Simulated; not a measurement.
Single-point calculation of La₂Tl₂Cl

- system: La₂Tl₂Cl (slab, 5 atoms in the cell)
- method: DFT, RPBE, plane waves, PAW

The run did not end well.

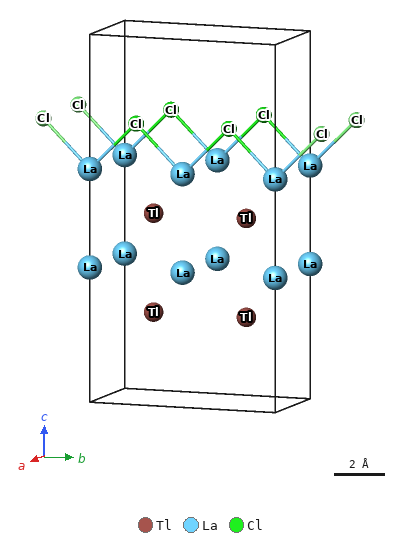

*The input geometry (ball-and-stick view of the 1 × 2 repeat of the cell, with the vacuum cut short, seen slightly off an axis; neighbours outside the cell are drawn fainter).*

**The input**
```yaml
crystal:
  lattice:
    - [3.9775134598, 0.0, 0.0]
    - [0.0, 3.9775134598, 0.0]
    - [0.0, 0.0, 24.9662701897]
  atoms:
    - { symbol: Tl, position: [0.5, 0.5, 0.3404593451] }
    - { symbol: La, position: [0.0, 0.0, 0.420117088] }
    - { symbol: Tl, position: [0.5, 0.5, 0.5012900668] }
    - { symbol: La, position: [0.0, 0.0, 0.5803301398] }
    - { symbol: Cl, position: [0.0, 0.5, 0.6582913661] }
kpoints:
  mp_grid: { grid: [7, 7, 1] }
hamiltonian:
  xc: rpbe
scf:
  occupations: { method: gaussian, width: 0.1 }
  initial_density: { chi_scale: 0.3 }
  mixing: { preconditioner: local_kerker }
output:
  forces: true
  eigenvalues: true
efield:
  axis: 3
  dipole_correction: true
  ramp_width: 0.04
```

Command:
```bash
dft run input.yaml --threads 4 --pin off --max-ram 10240MiB --backend cpu --events-out ev --progress --plain --runs-dir out
```

**What the program printed**
```
Engine: dft, x86_64-unknown-linux-gnu
Pseudopotentials: kind: paw
Pseudopotential: Tl, paw, valence charge 13, recommended cutoff 420 eV (normal), Tl.paw
Pseudopotential: La, paw, valence charge 11, recommended cutoff 420 eV (normal), La.paw
Pseudopotential: Cl, paw, valence charge 7, recommended cutoff 420 eV (normal), Cl.paw
Functional definition: RPBE
  parameter kappa = 0.804
  parameter beta = 0.06672455060314922
  exchange = rpbe_x(kappa = kappa, mu = beta*pi^2/3)
  correlation = pbe_c(beta = beta)
Crystal: 5 atoms, lattice volume = 394.982 Å³
Basis set: ecut = 420 eV, 7739 PW (Γ), exchange–correlation on 54×54×360 points (8 copies of the dense FFT grid, shifted against one another)
Bands: 33, of which v1, the nominal top of the filled ones, is band 28 counted from 1 (27 counted from 0)
Symmetry: 4 space group operations
Space group: Pmm2 (ITA 25), of the structure as read, at distance tolerance 7.3e-5 Å
k-points: 16 of 49
Non-local potential: Tl, projectors of the file, l = 0: 2, l = 1: 2, l = 2: 2, l = 3: 1
Non-local potential: La, projectors of the file, l = 0: 3, l = 1: 2, l = 2: 2, l = 3: 3
Non-local potential: Cl, projectors of the file, l = 0: 2, l = 1: 2, l = 2: 2
PAW form: soft (Blöchl's): semilocal exchange-correlation on the pseudo side does not see the compensation charge
PAW frozen core: Tl, regenerated for the run's functional, and the local potential with it (the file was generated under x = pbe(κ = 0.804, μ = 0.2195149727645171), c = pbe(β = 0.06672455060314922))
PAW frozen core: La, regenerated for the run's functional, and the local potential with it (the file was generated under x = pbe(κ = 0.804, μ = 0.2195149727645171), c = pbe(β = 0.06672455060314922))
PAW frozen core: Cl, regenerated for the run's functional, and the local potential with it (the file was generated under x = pbe(κ = 0.804, μ = 0.2195149727645171), c = pbe(β = 0.06672455060314922))
PAW one-centre angular grid: Tl, 590 points (default); XC on 64 Gauss nodes
PAW one-centre angular grid: La, 590 points (default); XC on 64 Gauss nodes
PAW one-centre angular grid: Cl, 110 points (default); XC on 64 Gauss nodes
Initial density: superposition of atomic densities (chi_scale 0.3, normalization cell, long waves kept whole (reshape's long-wave potential 19.65 eV rms))
Initial wavefunctions: pseudopotential atomic-orbital guess
Functional: x = rpbe, c = pbe(β = 0.06672455060314922)
SCF iter   1: F=—  HF=-37720.848511 eV  |F-HF|=—  |Δ(HF+E_count)|=         —  Δρ=6.09e-1  dr2=1.38e4  ethr=3.10e-3  p=-8.787 e·Å  D=-4.03e0 V/Å  ΔV_dip=100.51 eV  dr2_dipole=7.19e3  V_vac-E_F(+/−)=95.72/-4.79 eV  ⟨swp⟩=55.4  Hψ=12675  notcnv=0  defer=8
efield: sawtooth ramp at fractional position 0.9794 (placed from the atoms, in the widest stretch of the axis that holds none; the zero of the levels goes with the place), width 0.0400; the density the first Hamiltonian is built on has a dipole p = -8.787 e·Å; the dipole correction subtracts the counter field D = -4.03e0 V/Å, which shifts the + side's vacuum level by +100.51 eV against the − side's; the planar-averaged density in the ramp window peaks in size at 8.6e-7 e/Å³
SCF iter   2: F=—  HF=-51662.188744 eV  |F-HF|=—  |Δ(HF+E_count)|=    1.39e4  Δρ=9.03e-1  dr2=2.74e4  ethr=3.10e-3  p=79.774 e·Å  D=3.65e1 V/Å  ΔV_dip=-912.43 eV  dr2_dipole=1.72e4  V_vac-E_F(+/−)=-19.50/889.48 eV  ⟨swp⟩=46.0  Hψ=35667  notcnv=458  defer=70  κ⁻¹=1.0e0(r=1)
SCF iter   3: F=—  HF=-40803.452718 eV  |F-HF|=—  |Δ(HF+E_count)|=    1.09e4  Δρ=5.02e-1  dr2=1.35e4  ethr=3.10e-3  p=24.675 e·Å  D=1.13e1 V/Å  ΔV_dip=-282.22 eV  dr2_dipole=3.64e3  V_vac-E_F(+/−)=73.48/355.32 eV  ⟨swp⟩=46.0  Hψ=26303  notcnv=251  defer=86  κ⁻¹=5.5e-2(r=2)
SCF iter   4: F=—  HF=-38829.432260 eV  |F-HF|=—  |Δ(HF+E_count)|=    1.97e3  Δρ=4.39e-1  dr2=1.19e4  ethr=3.10e-3  p=18.568 e·Å  D=8.51e0 V/Å  ΔV_dip=-212.38 eV  dr2_dipole=4.26e3  V_vac-E_F(+/−)=41.60/253.59 eV  ⟨swp⟩=39.4  Hψ=14558  notcnv=7  defer=69  κ⁻¹=7.2e-4(r=3)
SCF iter   5: F=—  HF=-38676.286751 eV  |F-HF|=—  |Δ(HF+E_count)|=    1.53e2  Δρ=6.59e-1  dr2=2.35e4  ethr=3.10e-3  p=-3.781 e·Å  D=-1.73e0 V/Å  ΔV_dip=43.25 eV  dr2_dipole=8.03e3  V_vac-E_F(+/−)=82.44/39.49 eV  ⟨swp⟩=36.2  Hψ=19364  notcnv=0  defer=49  κ⁻¹=4.3e-4(r=4)
SCF iter   6: F=—  HF=-37611.393502 eV  |F-HF|=—  |Δ(HF+E_count)|=    1.06e3  Δρ=4.04e-1  dr2=1.07e4  ethr=3.10e-3  p=0.697 e·Å  D=3.20e-1 V/Å  ΔV_dip=-7.98 eV  dr2_dipole=3.68e3  V_vac-E_F(+/−)=29.31/37.28 eV  ⟨swp⟩=19.6  Hψ=7892  notcnv=0  defer=36  κ⁻¹=4.2e-4(r=5)
SCF iter   7: F=—  HF=-37122.641334 eV  |F-HF|=—  |Δ(HF+E_count)|=    4.89e2  Δρ=3.61e-1  dr2=8.93e3  ethr=3.10e-3  p=1.996 e·Å  D=9.14e-1 V/Å  ΔV_dip=-22.83 eV  dr2_dipole=3.12e3  V_vac-E_F(+/−)=17.32/40.04 eV  ⟨swp⟩=14.9  Hψ=3614  notcnv=0  defer=48  κ⁻¹=8.7e-5(r=6)
SCF iter   8: F=—  HF=-37172.355076 eV  |F-HF|=—  |Δ(HF+E_count)|=    4.97e1  Δρ=4.73e-1  dr2=1.50e4  ethr=3.10e-3  p=1.026 e·Å  D=4.70e-1 V/Å  ΔV_dip=-11.73 eV  dr2_dipole=5.52e3  V_vac-E_F(+/−)=20.60/32.24 eV  ⟨swp⟩=15.9  Hψ=4600  notcnv=0  defer=25  κ⁻¹=3.1e-5(r=7)
SCF iter   9: F=—  HF=-36731.995241 eV  |F-HF|=—  |Δ(HF+E_count)|=    4.40e2  Δρ=2.32e-1  dr2=9.10e2  ethr=3.10e-3  p=3.890 e·Å  D=1.78e0 V/Å  ΔV_dip=-44.49 eV  dr2_dipole=2.48e1  V_vac-E_F(+/−)=-4.96/39.30 eV  ⟨swp⟩=27.6  Hψ=12279  notcnv=0  defer=20  κ⁻¹=2.7e-5(r=8)
SCF iter  10: F=—  HF=-36739.756573 eV  |F-HF|=—  |Δ(HF+E_count)|=    7.76e0  Δρ=2.30e-1  dr2=2.31e3  ethr=3.10e-3  p=1.188 e·Å  D=5.44e-1 V/Å  ΔV_dip=-13.59 eV  dr2_dipole=8.39e2  V_vac-E_F(+/−)=19.40/32.93 eV  ⟨swp⟩=22.5  Hψ=6411  notcnv=0  defer=38  κ⁻¹=9.9e-5(r=8)
SCF iter  11: F=—  HF=-37064.999082 eV  |F-HF|=—  |Δ(HF+E_count)|=    3.25e2  Δρ=4.09e-1  dr2=1.22e4  ethr=3.10e-3  p=2.508 e·Å  D=1.15e0 V/Å  ΔV_dip=-28.68 eV  dr2_dipole=7.62e3  V_vac-E_F(+/−)=-6.41/22.09 eV  ⟨swp⟩=29.6  Hψ=13393  notcnv=0  defer=29  κ⁻¹=7.3e-5(r=8)
SCF iter  12: F=—  HF=-37248.375280 eV  |F-HF|=—  |Δ(HF+E_count)|=    1.83e2  Δρ=4.15e-1  dr2=1.48e4  ethr=3.10e-3  p=4.191 e·Å  D=1.92e0 V/Å  ΔV_dip=-47.94 eV  dr2_dipole=1.05e4  V_vac-E_F(+/−)=-8.16/39.45 eV  ⟨swp⟩=19.6  Hψ=3743  notcnv=0  defer=34  κ⁻¹=4.8e-5(r=8)
SCF iter  13: F=—  HF=-36774.059860 eV  |F-HF|=—  |Δ(HF+E_count)|=    4.74e2  Δρ=3.68e-1  dr2=6.29e3  ethr=3.10e-3  p=3.000 e·Å  D=1.37e0 V/Å  ΔV_dip=-34.31 eV  dr2_dipole=3.10e3  V_vac-E_F(+/−)=-2.44/31.71 eV  ⟨swp⟩=16.6  Hψ=4863  notcnv=0  defer=31  κ⁻¹=4.5e-5(r=8)
SCF iter  14: F=—  HF=-36871.344211 eV  |F-HF|=—  |Δ(HF+E_count)|=    9.73e1  Δρ=3.44e-1  dr2=1.25e4  ethr=3.10e-3  p=4.165 e·Å  D=1.91e0 V/Å  ΔV_dip=-47.64 eV  dr2_dipole=9.19e3  V_vac-E_F(+/−)=-4.40/42.88 eV  ⟨swp⟩=23.6  Hψ=9671  notcnv=0  defer=54  κ⁻¹=4.3e-5(r=8)
SCF iter  15: F=—  HF=-36599.219239 eV  |F-HF|=—  |Δ(HF+E_count)|=    2.72e2  Δρ=1.11e-1  dr2=4.41e2  ethr=3.10e-3  p=1.643 e·Å  D=7.52e-1 V/Å  ΔV_dip=-18.79 eV  dr2_dipole=1.51e2  V_vac-E_F(+/−)=6.79/25.37 eV  ⟨swp⟩=15.8  Hψ=6799  notcnv=0  defer=40  κ⁻¹=2.5e-5(r=8)
SCF iter  16: F=—  HF=-36575.212144 eV  |F-HF|=—  |Δ(HF+E_count)|=    2.40e1  Δρ=9.42e-2  dr2=2.22e2  ethr=3.10e-3  p=1.419 e·Å  D=6.50e-1 V/Å  ΔV_dip=-16.23 eV  dr2_dipole=4.81e1  V_vac-E_F(+/−)=6.07/21.90 eV  ⟨swp⟩=12.2  Hψ=3236  notcnv=0  defer=43  κ⁻¹=2.5e-5(r=8)
SCF iter  17: F=—  HF=-36608.221590 eV  |F-HF|=—  |Δ(HF+E_count)|=    3.30e1  Δρ=1.52e-1  dr2=6.81e2  ethr=3.10e-3  p=0.944 e·Å  D=4.32e-1 V/Å  ΔV_dip=-10.79 eV  dr2_dipole=1.50e2  V_vac-E_F(+/−)=14.21/24.47 eV  ⟨swp⟩=16.3  Hψ=4627  notcnv=0  defer=41  κ⁻¹=9.5e-5(r=8)
SCF iter  18: F=—  HF=-36562.911781 eV  |F-HF|=—  |Δ(HF+E_count)|=    4.53e1  Δρ=1.01e-1  dr2=5.67e2  ethr=3.10e-3  p=0.017 e·Å  D=7.99e-3 V/Å  ΔV_dip=-0.20 eV  dr2_dipole=2.10e2  V_vac-E_F(+/−)=14.25/14.00 eV  ⟨swp⟩=16.8  Hψ=6476  notcnv=0  defer=10  κ⁻¹=8.4e-5(r=8)
SCF iter  19: F=—  HF=-36551.867455 eV  |F-HF|=—  |Δ(HF+E_count)|=    1.10e1  Δρ=8.38e-2  dr2=8.36e1  ethr=3.10e-3  p=-0.071 e·Å  D=-3.23e-2 V/Å  ΔV_dip=0.81 eV  dr2_dipole=6.27e-1  V_vac-E_F(+/−)=14.98/13.76 eV  ⟨swp⟩=8.3  Hψ=1630  notcnv=0  defer=7  κ⁻¹=9.1e-5(r=8)
SCF iter  20: F=—  HF=-36549.341391 eV  |F-HF|=—  |Δ(HF+E_count)|=    2.53e0  Δρ=7.78e-2  dr2=6.33e1  ethr=3.10e-3  p=-0.515 e·Å  D=-2.36e-1 V/Å  ΔV_dip=5.89 eV  dr2_dipole=2.75e0  V_vac-E_F(+/−)=18.22/11.96 eV  ⟨swp⟩=8.6  Hψ=1520  notcnv=0  defer=20  κ⁻¹=1.7e-5(r=8)
SCF iter  21: F=—  HF=-36548.587225 eV  |F-HF|=—  |Δ(HF+E_count)|=   7.54e-1  Δρ=7.61e-2  dr2=7.87e1  ethr=3.10e-3  p=-0.388 e·Å  D=-1.78e-1 V/Å  ΔV_dip=4.44 eV  dr2_dipole=6.22e-1  V_vac-E_F(+/−)=17.58/12.81 eV  ⟨swp⟩=7.6  Hψ=1355  notcnv=0  defer=13  κ⁻¹=8.8e-6(r=8)
SCF iter  22: F=—  HF=-36547.811069 eV  |F-HF|=—  |Δ(HF+E_count)|=   7.76e-1  Δρ=1.75e-1  dr2=8.96e2  ethr=3.10e-3  p=-2.261 e·Å  D=-1.04e0 V/Å  ΔV_dip=25.87 eV  dr2_dipole=2.43e2  V_vac-E_F(+/−)=33.75/7.91 eV  ⟨swp⟩=20.2  Hψ=5326  notcnv=1  defer=43  κ⁻¹=5.9e-6(r=8)
SCF iter  23: F=—  HF=-36551.246569 eV  |F-HF|=—  |Δ(HF+E_count)|=    3.44e0  Δρ=2.23e-1  dr2=1.08e3  ethr=3.10e-3  p=-2.245 e·Å  D=-1.03e0 V/Å  ΔV_dip=25.68 eV  dr2_dipole=2.55e2  V_vac-E_F(+/−)=33.99/8.36 eV  ⟨swp⟩=12.4  Hψ=2290  notcnv=0  defer=5  κ⁻¹=9.6e-6(r=8)
SCF iter  24: F=—  HF=-36547.225263 eV  |F-HF|=—  |Δ(HF+E_count)|=    4.02e0  Δρ=2.77e-1  dr2=1.17e3  ethr=3.10e-3  p=-1.229 e·Å  D=-5.63e-1 V/Å  ΔV_dip=14.06 eV  dr2_dipole=2.02e2  V_vac-E_F(+/−)=26.07/12.14 eV  ⟨swp⟩=13.3  Hψ=2537  notcnv=0  defer=7  κ⁻¹=1.9e-5(r=8)
SCF iter  25: F=—  HF=-36536.689908 eV  |F-HF|=—  |Δ(HF+E_count)|=    1.05e1  Δρ=4.74e-2  dr2=7.82e1  ethr=3.10e-3  p=0.265 e·Å  D=1.21e-1 V/Å  ΔV_dip=-3.03 eV  dr2_dipole=1.58e1  V_vac-E_F(+/−)=9.65/12.72 eV  ⟨swp⟩=14.5  Hψ=3590  notcnv=0  defer=7  κ⁻¹=1.4e-5(r=8)
SCF iter  26: F=—  HF=-36530.896027 eV  |F-HF|=—  |Δ(HF+E_count)|=    5.79e0  Δρ=4.56e-2  dr2=3.51e1  ethr=3.10e-3  p=-0.147 e·Å  D=-6.73e-2 V/Å  ΔV_dip=1.68 eV  dr2_dipole=3.00e-1  V_vac-E_F(+/−)=10.17/8.50 eV  ⟨swp⟩=11.0  Hψ=1949  notcnv=0  defer=28  κ⁻¹=1.6e-5(r=8)
SCF iter  27: F=—  HF=-36532.961166 eV  |F-HF|=—  |Δ(HF+E_count)|=    2.07e0  Δρ=2.26e-1  dr2=1.03e3  ethr=3.10e-3  p=-0.015 e·Å  D=-7.04e-3 V/Å  ΔV_dip=0.18 eV  dr2_dipole=2.49e2  V_vac-E_F(+/−)=7.45/7.28 eV  ⟨swp⟩=7.1  Hψ=6460  notcnv=0  κ⁻¹=1.5e-5(r=8)
automatic band count: the SCF goes on with 38 bands, as 33 were too few: the levels above may hold too much charge
SCF iter  28: F=—  HF=-36530.861185 eV  |F-HF|=—  |Δ(HF+E_count)|=    2.10e0  Δρ=9.63e-2  dr2=2.86e2  ethr=3.10e-3  p=0.300 e·Å  D=1.37e-1 V/Å  ΔV_dip=-3.43 eV  dr2_dipole=7.72e1  V_vac-E_F(+/−)=3.41/6.78 eV  ⟨swp⟩=3.0  Hψ=1381  notcnv=0  defer=15  κ⁻¹=6.2e-5(r=8)
SCF iter  29: F=—  HF=-36529.017907 eV  |F-HF|=—  |Δ(HF+E_count)|=    1.84e0  Δρ=2.53e-2  dr2=5.05e1  ethr=3.10e-3  p=0.572 e·Å  D=2.62e-1 V/Å  ΔV_dip=-6.54 eV  dr2_dipole=1.08e1  V_vac-E_F(+/−)=0.18/6.63 eV  ⟨swp⟩=2.9  Hψ=880  notcnv=0  defer=15  κ⁻¹=5.3e-5(r=8)
SCF iter  30: F=—  HF=-36528.186800 eV  |F-HF|=—  |Δ(HF+E_count)|=   8.31e-1  Δρ=3.41e-2  dr2=6.43e1  ethr=3.10e-3  p=0.531 e·Å  D=2.43e-1 V/Å  ΔV_dip=-6.07 eV  dr2_dipole=1.39e1  V_vac-E_F(+/−)=1.23/7.21 eV  ⟨swp⟩=2.8  Hψ=1061  notcnv=0  defer=24  κ⁻¹=7.7e-5(r=8)
SCF iter  31: F=—  HF=-36540.621184 eV  |F-HF|=—  |Δ(HF+E_count)|=    1.24e1  Δρ=2.20e-1  dr2=1.29e3  ethr=3.10e-3  p=0.059 e·Å  D=2.68e-2 V/Å  ΔV_dip=-0.67 eV  dr2_dipole=3.77e2  V_vac-E_F(+/−)=4.86/5.45 eV  ⟨swp⟩=4.1  Hψ=1889  notcnv=0  defer=24  κ⁻¹=6.0e-5(r=8)
SCF iter  32: F=—  HF=-36538.649665 eV  |F-HF|=—  |Δ(HF+E_count)|=    1.97e0  Δρ=2.31e-1  dr2=1.23e3  ethr=3.10e-3  p=0.211 e·Å  D=9.68e-2 V/Å  ΔV_dip=-2.42 eV  dr2_dipole=3.22e2  V_vac-E_F(+/−)=3.73/6.07 eV  ⟨swp⟩=3.8  Hψ=1057  notcnv=0  defer=27  κ⁻¹=5.8e-5(r=8)
SCF iter  33: F=—  HF=-36535.061132 eV  |F-HF|=—  |Δ(HF+E_count)|=    3.59e0  Δρ=2.24e-1  dr2=1.21e3  ethr=3.10e-3  p=-0.049 e·Å  D=-2.24e-2 V/Å  ΔV_dip=0.56 eV  dr2_dipole=3.36e2  V_vac-E_F(+/−)=7.86/7.24 eV  ⟨swp⟩=4.2  Hψ=1183  notcnv=0  defer=23  κ⁻¹=1.3e-4(r=8)
```

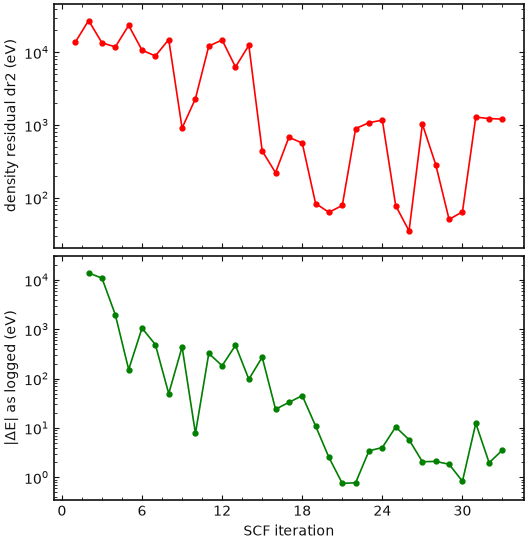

*Convergence of the self-consistent field: density residual dr2 and size of the energy change against the SCF iteration.*

The run ended after 33 iterations.

```
Error: SIGTERM received: cancelled by the caller after 33 completed SCF iterations
```

**What the run reported**

```tsv
quantity	value
outcome	stopped at the time limit
hardware	4 threads of Intel Xeon (Sapphire Rapids), 16 GiB of memory available, shared host
wall time	53 s (CPU time 3.4 min)
peak memory	0.78 GiB
```

Settings chosen away from the usual ones: hamiltonian.xc set to rpbe (from r2scan); scf.initial_density.chi_scale set to 0.3; scf.mixing.preconditioner set to local_kerker; basis.ecutwfc removed. The run was cut off by its time limit, so the output is incomplete.
